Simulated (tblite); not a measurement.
**C$_{4}$H$_{10}$O$_{2}$SSi$_{2}$: geometry relaxation (part 1 of 4)**

- system: C$_{4}$H$_{10}$O$_{2}$SSi$_{2}$, SMILES CO[SiH2]CC(=C=O)S[SiH3]
- method: GFN2-xTB geometry optimisation, gas phase (tblite 0.8.0)

It belongs to a series of runs on one base structure; here: H on C replaced by SSiH3.

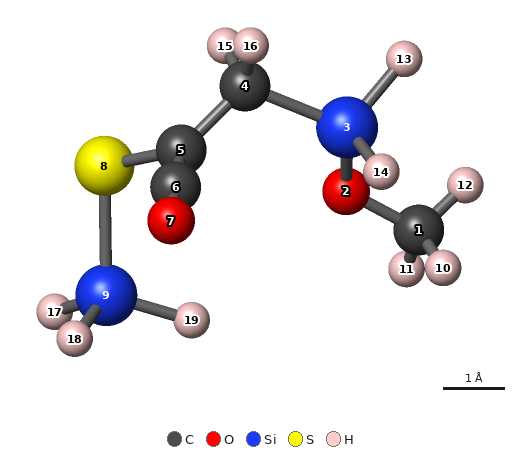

Figure 1. The structure as given in the input (ball-and-stick view, seen at a tilt; atoms are numbered from 1 in the order of the input).

Results in brief

```csv
quantity,value
outcome,converged
total energy,−776.4720 eV
hardware,"1 CPU thread, shared host"
wall time,4.4 s
peak memory,0.18 GiB
```

Input
```
{"job": {"kind": "relax", "xc": "GFN2-xTB", "basis": "xTB"}, "charge": 0, "multiplicity": 1}
C     -2.645800    -1.235000    -0.697100
O     -1.573600    -0.678700     0.024600
Si    -1.469800     0.969900     0.195200
C      0.059200     1.543800     1.096200
C      1.354900     1.051900     0.503500
C      1.910600     1.636500    -0.532200
O      2.402400     2.160900    -1.468600
S      2.257400    -0.187200     1.339100
Si     2.609900    -1.726500    -0.141400
H     -2.645700    -0.897300    -1.734900
H     -2.553100    -2.323500    -0.694000
H     -3.617900    -0.986600    -0.227400
H     -2.696400     1.447200     0.914000
H     -1.491800     1.565700    -1.169600
H     -0.025500     1.217000     2.150100
H      0.060400     2.634400     1.149300
H      3.130100    -2.930800     0.540000
H      3.596600    -1.225800    -1.121600
H      1.328100    -2.026500    -0.826800
```

The first line tells a small driver script what to run in tblite; the rest is the geometry in Å.

Command:
```bash
OMP_NUM_THREADS=1 python <driver script> task.json out
```

Log
```
step      E/eV     max force
  0    -776.12099    1.594
  1    -776.21858    0.566
  2    -776.24077    1.413
  3    -776.25479    1.085
  4    -776.26861    0.270
  5    -776.27747    0.212
  6    -776.28710    0.368
  7    -776.29563    0.351
  8    -776.30143    0.185
  9    -776.30525    0.147
 10    -776.30904    0.201
 11    -776.31295    0.187
 12    -776.31681    0.148
 13    -776.32109    0.155
 14    -776.32639    0.251
 15    -776.33244    0.282
 16    -776.33833    0.226
 17    -776.34353    0.173
 18    -776.34821    0.232
 19    -776.35283    0.266
 20    -776.35656    0.160
 21    -776.35912    0.134
 22    -776.36165    0.147
 23    -776.36480    0.251
 24    -776.36844    0.251
 25    -776.37150    0.130
 26    -776.37331    0.084
 27    -776.37439    0.096
 28    -776.37537    0.120
 29    -776.37626    0.086
 30    -776.37695    0.077
 31    -776.37749    0.063
 32    -776.37805    0.077
 33    -776.37868    0.085
 34    -776.37928    0.048
 35    -776.37976    0.046
 36    -776.38023    0.055
 37    -776.38084    0.066
 38    -776.38162    0.083
 39    -776.38241    0.052
 40    -776.38306    0.054
 41    -776.38363    0.055
 42    -776.38431    0.066
 43    -776.38513    0.066
 44    -776.38592    0.074
 45    -776.38660    0.061
 46    -776.38726    0.069
 47    -776.38801    0.075
 48    -776.38882    0.080
 49    -776.38954    0.070
 50    -776.39012    0.050
 51    -776.39065    0.059
 52    -776.39125    0.055
 53    -776.39192    0.072
 54    -776.39255    0.068
 55    -776.39310    0.050
 56    -776.39360    0.052
 57    -776.39412    0.052
 58    -776.39471    0.054
 59    -776.39526    0.055
 60    -776.39567    0.040
 61    -776.39598    0.040
 62    -776.39628    0.046
 63    -776.39661    0.042
 64    -776.39694    0.038
 65    -776.39727    0.042
 66    -776.39768    0.048
 67    -776.39826    0.059
 68    -776.39903    0.078
 69    -776.39989    0.088
 70    -776.40081    0.085
 71    -776.40188    0.083
 72    -776.40307    0.101
 73    -776.40422    0.097
 74    -776.40513    0.080
 75    -776.40584    0.076
 76    -776.40650    0.066
 77    -776.40712    0.083
 78    -776.40755    0.069
 79    -776.40792    0.042
 80    -776.40821    0.037
 81    -776.40849    0.054
 82    -776.40894    0.070
 83    -776.40932    0.052
 84    -776.40959    0.039
 85    -776.40979    0.039
 86    -776.41001    0.044
 87    -776.41028    0.044
 88    -776.41054    0.044
 89    -776.41081    0.049
 90    -776.41113    0.046
 91    -776.41150    0.056
 92    -776.41180    0.038
 93    -776.41198    0.029
 94    -776.41211    0.032
 95    -776.41228    0.040
 96    -776.41258    0.060
 97    -776.41299    0.063
 98    -776.41334    0.041
 99    -776.41354    0.029
100    -776.41369    0.031
101    -776.41386    0.036
102    -776.41412    0.041
103    -776.41445    0.039
104    -776.41470    0.038
105    -776.41494    0.050
106    -776.41526    0.126
107    -776.41573    0.064
108    -776.41645    0.052
109    -776.41672    0.035
110    -776.41685    0.035
111    -776.41700    0.037
112    -776.41722    0.032
113    -776.41751    0.040
114    -776.41771    0.038
115    -776.41790    0.033
116    -776.41808    0.041
117    -776.41828    0.044
118    -776.41856    0.042
119    -776.41897    0.043
120    -776.41949    0.048
121    -776.41999    0.043
122    -776.41970    0.118
123    -776.42049    0.039
124    -776.42064    0.034
125    -776.42090    0.029
126    -776.42133    0.051
127    -776.42177    0.069
128    -776.42272    0.082
129    -776.42402    0.089
130    -776.42596    0.107
131    -776.42804    0.105
132    -776.42492    0.221
133    -776.43109    0.088
134    -776.43203    0.059
135    -776.43310    0.061
136    -776.43380    0.073
137    -776.43463    0.073
138    -776.43570    0.062
139    -776.43674    0.084
140    -776.43750    0.106
141    -776.43861    0.081
142    -776.44004    0.088
143    -776.44226    0.079
144    -776.44344    0.099
145    -776.44492    0.084
146    -776.44589    0.085
147    -776.44671    0.067
148    -776.44679    0.135
149    -776.44831    0.076
150    -776.44925    0.065
151    -776.45116    0.075
152    -776.45157    0.066
153    -776.45203    0.052
154    -776.45255    0.058
155    -776.45290    0.051
156    -776.45327    0.053
157    -776.45358    0.038
158    -776.45393    0.041
159    -776.45431    0.047
160    -776.45477    0.048
161    -776.45526    0.060
162    -776.45576    0.040
163    -776.45612    0.036
164    -776.45638    0.030
165    -776.45657    0.026
166    -776.45672    0.023
167    -776.45683    0.024
168    -776.45690    0.020
169    -776.45698    0.016
170    -776.45704    0.017
171    -776.45709    0.016
172    -776.45714    0.014
173    -776.45720    0.013
174    -776.45728    0.017
175    -776.45739    0.025
176    -776.45757    0.032
177    -776.45783    0.033
178    -776.45817    0.032
179    -776.45852    0.036
180    -776.45883    0.047
181    -776.45918    0.058
182    -776.45970    0.065
183    -776.46045    0.059
184    -776.46132    0.093
185    -776.46221    0.092
186    -776.46299    0.066
187    -776.46364    0.056
188    -776.46421    0.044
189    -776.46461    0.042
190    -776.46489    0.066
191    -776.46515    0.048
192    -776.46544    0.086
193    -776.46554    0.047
194    -776.46578    0.026
195    -776.46590    0.022
196    -776.46600    0.019
197    -776.46610    0.019
198    -776.46621    0.019
199    -776.46635    0.031
200    -776.46648    0.027
201    -776.46662    0.030
202    -776.46680    0.028
203    -776.46700    0.029
204    -776.46721    0.029
205    -776.46739    0.028
206    -776.46755    0.029
207    -776.46769    0.026
208    -776.46783    0.024
209    -776.46794    0.023
210    -776.46802    0.034
211    -776.46805    0.048
212    -776.46810    0.013
213    -776.46814    0.016
214    -776.46817    0.012
215    -776.46819    0.011
216    -776.46822    0.014
217    -776.46824    0.017
218    -776.46826    0.012
219    -776.46828    0.013
220    -776.46831    0.015
221    -776.46835    0.018
222    -776.46838    0.016
223    -776.46841    0.013
224    -776.46846    0.013
225    -776.46851    0.020
226    -776.46858    0.026
227    -776.46868    0.028
228    -776.46881    0.032
229    -776.46899    0.039
230    -776.46922    0.040
231    -776.46951    0.046
232    -776.46985    0.036
233    -776.47019    0.032
234    -776.47047    0.030
235    -776.47045    0.082
236    -776.47079    0.031
237    -776.47092    0.028
238    -776.47128    0.028
239    -776.47141    0.024
240    -776.47156    0.027
241    -776.47166    0.020
242    -776.47173    0.018
243    -776.47180    0.013
244    -776.47185    0.013
245    -776.47188    0.018
246    -776.47191    0.016
247    -776.47195    0.019
248    -776.47198    0.012
249    -776.47200    0.012
250    -776.47201    0.008
```

Trajectory as extended XYZ (Å, eV, eV/Å), 43 of the 251 frames kept, from step=0 to step=250
```
19
Properties=species:S:1:pos:R:3:forces:R:3 step=0 energy=-776.12099
C    -2.6458   -1.2350   -0.6971   -0.2460  -0.2030   0.3040
O    -1.5736   -0.6787    0.0246   -0.0880   0.8860  -0.0430
Si   -1.4698    0.9699    0.1952   -1.2590  -0.5310  -0.7840
C     0.0592    1.5438    1.0962    0.2780  -0.1400   0.9500
C     1.3549    1.0519    0.5035   -0.0980   1.1520  -1.0970
C     1.9106    1.6365   -0.5322    0.0430   0.1320   0.0030
O     2.4024    2.1609   -1.4686   -0.4280  -0.6110   0.8070
S     2.2574   -0.1872    1.3391    0.5770  -0.8740   0.4180
Si    2.6099   -1.7265   -0.1414   -0.1710  -0.3340  -0.4720
H    -2.6457   -0.8973   -1.7349   -0.0330   0.1170   0.0770
H    -2.5531   -2.3235   -0.6940    0.1750   0.0520   0.0890
H    -3.6179   -0.9866   -0.2274    0.4420   0.0460  -0.2410
H    -2.6964    1.4472    0.9140    0.4430  -0.1420  -0.1720
H    -1.4918    1.5657   -1.1696    0.0540  -0.1110   0.2870
H    -0.0255    1.2170    2.1501    0.3690  -0.0110  -0.4460
H     0.0604    2.6344    1.1493   -0.0470  -0.0730  -0.1900
H     3.1301   -2.9308    0.5400   -0.1670   0.5100  -0.0260
H     3.5966   -1.2258   -1.1216   -0.2220  -0.0430   0.2620
H     1.3281   -2.0265   -0.8268    0.3800   0.1800   0.2750
19
Properties=species:S:1:pos:R:3:forces:R:3 step=6 energy=-776.28710
C    -2.6436   -1.2431   -0.6917   -0.0150   0.0240   0.0550
O    -1.5902   -0.6417    0.0129    0.0600   0.1120   0.0040
Si   -1.5068    0.9777    0.1697   -0.1440  -0.0580  -0.1080
C     0.0436    1.5257    1.1073    0.3120  -0.0750   0.1330
C     1.3492    1.0696    0.5023   -0.2410  -0.0270   0.1130
C     1.9062    1.6428   -0.5139    0.2100   0.0950  -0.2870
O     2.4016    2.1302   -1.4584   -0.0760  -0.1620   0.2090
S     2.2791   -0.2276    1.3315    0.0020   0.0380   0.0740
Si    2.6017   -1.7339   -0.1676   -0.0850  -0.0050  -0.0960
H    -2.6526   -0.8928   -1.7244   -0.0130  -0.0470  -0.0630
H    -2.5216   -2.3261   -0.6747    0.1000   0.0490   0.0620
H    -3.6014   -0.9794   -0.2372    0.0050  -0.0560  -0.0050
H    -2.6827    1.4458    0.9103   -0.0260   0.0590   0.0060
H    -1.4888    1.5705   -1.1712    0.0030   0.0690  -0.0360
H     0.0211    1.1948    2.1451    0.0340  -0.0580  -0.0520
H     0.0411    2.6187    1.1310   -0.0910  -0.1060  -0.0180
H     3.1173   -2.8865    0.5512   -0.0060   0.0640   0.1080
H     3.5849   -1.2229   -1.1089    0.0480   0.0540  -0.0790
H     1.3321   -2.0125   -0.8150   -0.0770   0.0310  -0.0210
19
Properties=species:S:1:pos:R:3:forces:R:3 step=12 energy=-776.31681
C    -2.6322   -1.2382   -0.6866    0.0080  -0.0820  -0.0200
O    -1.5858   -0.6104   -0.0013   -0.0320   0.0290  -0.0260
Si   -1.5211    1.0016    0.1575    0.0590   0.0470   0.0320
C     0.0451    1.4938    1.1173   -0.0560   0.0070  -0.0580
C     1.3375    1.0527    0.4971    0.0650  -0.0190   0.0200
C     1.9207    1.6216   -0.5094   -0.0900  -0.0260   0.0410
O     2.4249    2.0907   -1.4555    0.0760  -0.0570  -0.0150
S     2.2851   -0.2289    1.3369   -0.0140  -0.0230  -0.1460
Si    2.5830   -1.7224   -0.1947    0.0090   0.0860   0.0870
H    -2.6578   -0.9204   -1.7314    0.0070  -0.0020   0.0110
H    -2.4702   -2.3113   -0.6418    0.0310  -0.1220   0.0130
H    -3.5975   -1.0014   -0.2340    0.0330   0.0110   0.0180
H    -2.6902    1.4756    0.9060   -0.0170   0.0510  -0.0270
H    -1.4882    1.6059   -1.1811   -0.0060   0.0570   0.0350
H     0.0423    1.1527    2.1511   -0.0670  -0.0380  -0.0640
H     0.0108    2.5834    1.1346    0.0820   0.0320   0.1040
H     3.1039   -2.8349    0.5899   -0.0350   0.0430  -0.0550
H     3.5832   -1.2070   -1.1314   -0.1180  -0.0380   0.0270
H     1.2967   -1.9937   -0.8249    0.0670   0.0430   0.0220
19
Properties=species:S:1:pos:R:3:forces:R:3 step=18 energy=-776.34821
C    -2.6058   -1.2700   -0.6812    0.0410   0.0470   0.0160
O    -1.5862   -0.5617   -0.0337    0.0250  -0.0080   0.0230
Si   -1.5361    1.0482    0.1442    0.0000   0.0510  -0.0440
C     0.0387    1.4739    1.1188   -0.2260   0.0540   0.0070
C     1.3202    1.0418    0.4881    0.0380   0.0800  -0.0220
C     1.9214    1.5785   -0.5249   -0.0300  -0.0010   0.1140
O     2.4982    1.9995   -1.4512    0.0380  -0.0280  -0.1090
S     2.2904   -0.2127    1.3270    0.0410   0.0560   0.0870
Si    2.5547   -1.6842   -0.2011    0.0440  -0.0580   0.0040
H    -2.6570   -0.9840   -1.7352    0.0010  -0.0630   0.0310
H    -2.3924   -2.3369   -0.5964    0.0070   0.0670  -0.0050
H    -3.5700   -1.0500   -0.2186   -0.0130  -0.0590  -0.0150
H    -2.7048    1.5529    0.8763    0.0100  -0.0390   0.0010
H    -1.4914    1.6991   -1.1676    0.0020   0.0300  -0.0640
H    -0.0001    1.0660    2.1250    0.0370  -0.0820   0.0280
H     0.0373    2.5579    1.2213    0.0170   0.0840   0.0360
H     3.0724   -2.7654    0.6126    0.0400  -0.1520  -0.0320
H     3.5240   -1.1999   -1.1718    0.0480   0.0360  -0.0480
H     1.2767   -1.9439   -0.8332   -0.1210  -0.0140  -0.0090
19
Properties=species:S:1:pos:R:3:forces:R:3 step=24 energy=-776.36844
C    -2.5808   -1.2756   -0.6693   -0.0220  -0.0480  -0.0060
O    -1.5815   -0.5198   -0.0464   -0.0390   0.0200  -0.0390
Si   -1.5453    1.0944    0.1153   -0.0320  -0.0370  -0.0140
C     0.0115    1.4827    1.1278    0.2460  -0.0070   0.0490
C     1.3041    1.0646    0.4939   -0.0700   0.0110   0.0360
C     1.9276    1.5694   -0.5207    0.0520   0.0370  -0.1680
O     2.5342    1.9183   -1.4616   -0.0800  -0.0400   0.1300
S     2.3061   -0.1854    1.3224   -0.0070   0.0500   0.0310
Si    2.5442   -1.6787   -0.2008   -0.0520  -0.0610  -0.0620
H    -2.6501   -1.0365   -1.7322    0.0150   0.0650  -0.0080
H    -2.3353   -2.3320   -0.5661    0.0850  -0.0200   0.0580
H    -3.5568   -1.0970   -0.2110    0.0490   0.0540   0.0080
H    -2.7149    1.5754    0.8568   -0.0410   0.0070  -0.0090
H    -1.4937    1.7593   -1.1899    0.0050  -0.0070  -0.0300
H    -0.0229    0.9994    2.1046   -0.0640   0.0560  -0.0370
H     0.0390    2.5620    1.2979   -0.0660  -0.0770   0.0290
H     3.0652   -2.7851    0.5895   -0.0200   0.0090  -0.0820
H     3.4956   -1.1896   -1.1940   -0.0010  -0.0140   0.0330
H     1.2439   -1.9166   -0.8179    0.0410   0.0010   0.0790
19
Properties=species:S:1:pos:R:3:forces:R:3 step=30 energy=-776.37695
C    -2.5624   -1.2834   -0.6653    0.0300   0.0310   0.0140
O    -1.5818   -0.4898   -0.0645    0.0730   0.0030   0.0230
Si   -1.5497    1.1212    0.1010   -0.0050   0.0120  -0.0020
C     0.0088    1.4797    1.1335   -0.0170  -0.0090  -0.0080
C     1.2993    1.0761    0.4970   -0.0080  -0.0040   0.0170
C     1.9232    1.5563   -0.5303   -0.0230  -0.0360   0.0390
O     2.5532    1.8728   -1.4652   -0.0240   0.0280  -0.0160
S     2.3200   -0.1674    1.3210   -0.0020  -0.0130  -0.0420
Si    2.5298   -1.6734   -0.2055   -0.0160   0.0270   0.0170
H    -2.6418   -1.0566   -1.7307    0.0070  -0.0250  -0.0050
H    -2.2759   -2.3273   -0.5318   -0.0130   0.0080  -0.0240
H    -3.5368   -1.1129   -0.2024    0.0090  -0.0050   0.0050
H    -2.7284    1.5929    0.8375   -0.0020   0.0140  -0.0220
H    -1.4922    1.7900   -1.2041    0.0120  -0.0110   0.0130
H    -0.0507    0.9688    2.0929    0.0030  -0.0280   0.0070
H     0.0238    2.5487    1.3515    0.0130   0.0100  -0.0310
H     3.0553   -2.7963    0.5548   -0.0120   0.0040  -0.0220
H     3.4797   -1.1872   -1.2005   -0.0180  -0.0080   0.0080
H     1.2170   -1.9027   -0.7904   -0.0060   0.0040   0.0300
19
Properties=species:S:1:pos:R:3:forces:R:3 step=36 energy=-776.38023
C    -2.5413   -1.2799   -0.6607   -0.0020  -0.0100  -0.0100
O    -1.5582   -0.4838   -0.0670   -0.0190   0.0090  -0.0080
Si   -1.5502    1.1282    0.0973    0.0250   0.0040  -0.0090
C     0.0036    1.4764    1.1384   -0.0340  -0.0060  -0.0210
C     1.2942    1.0756    0.5041    0.0090  -0.0390  -0.0150
C     1.9104    1.5451   -0.5319   -0.0260   0.0290   0.0390
O     2.5382    1.8707   -1.4646   -0.0040   0.0130  -0.0530
S     2.3264   -0.1627    1.3192    0.0090  -0.0270   0.0200
Si    2.5176   -1.6690   -0.2065    0.0000   0.0080   0.0170
H    -2.6307   -1.0638   -1.7278    0.0370   0.0170   0.0010
H    -2.2559   -2.3233   -0.5271    0.0070  -0.0170   0.0020
H    -3.5148   -1.1098   -0.1958    0.0150   0.0030   0.0200
H    -2.7374    1.6054    0.8187    0.0210  -0.0190  -0.0240
H    -1.4841    1.7936   -1.2082    0.0090  -0.0030   0.0000
H    -0.0621    0.9530    2.0906    0.0090   0.0230   0.0240
H     0.0233    2.5448    1.3560    0.0030   0.0090   0.0330
H     3.0465   -2.8037    0.5291    0.0050  -0.0210   0.0340
H     3.4685   -1.1894   -1.2013   -0.0210   0.0130  -0.0320
H     1.1961   -1.8982   -0.7643   -0.0410   0.0130  -0.0160
```

Hardware: one thread of Arm Neoverse N1. The machine was shared with other jobs.
